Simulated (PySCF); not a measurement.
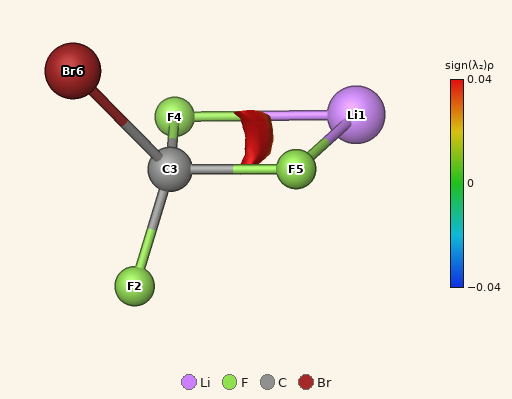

Figure. CBrF3Li, charge +1, SMILES `[Li+].FC(F)(F)Br`. Non-covalent interaction surfaces between the fragments (reduced density gradient s = 0.6, coloured by sign(λ₂)ρ in a.u.; trimmed to the region between the fragments where ρ is under 0.06 a.u.). Fragment A: Li(+1) (atom 1); fragment B: CBrF3.

PySCF calculation, BP86/def2-TZVP, gas phase; geometry: GFN2-xTB. GFN2-xTB bond lengths at metals and heavier atoms can be off by up to 0.1 Å and shapes distorted, which carries into these values.

Geometry (Å), atoms numbered from 1:

```
Li1      2.5670   -1.3011    0.0010
F2       0.9628    1.4752   -0.0045
C3       0.6301    0.2271    0.0003
F4       1.2630   -0.3705    1.0503
F5       1.2633   -0.3785   -1.0469
Br6     -1.2252   -0.1141    0.0001
```

Interpret the surfaces between the fragments.

Answer. Bond critical points between the fragments: Li1···F5, 1.91 Å, ρ = 0.026 a.u.; Li1···F4, 1.92 Å, ρ = 0.026 a.u. The strongest appears blue (attractive, sign(λ₂)ρ well below zero). Several contacts close a ring, whose ring point adds a part with positive λ₂ between them. The pose is a local one from a semi-empirical search, not shown to be the most stable. With a charged fragment, long-range electrostatics, which these surfaces don't show, weighs heavily in the interaction energy.

How strongly are they bound?

Answer. The counterpoise-corrected interaction energy of the frozen fragments is −15.8 kcal/mol without dispersion correction and −17.5 kcal/mol with D3(BJ). D3 uses neutral-atom coefficients and tends to overbind metal cations. The pair geometry is semi-empirical, not a minimum at this level.

Timing: the PySCF run behind this (6 atoms in its input) took 63 s of wall time on one thread of Intel Xeon Platinum 8259CL (Skylake/Cascade Lake). The host was shared with other jobs.
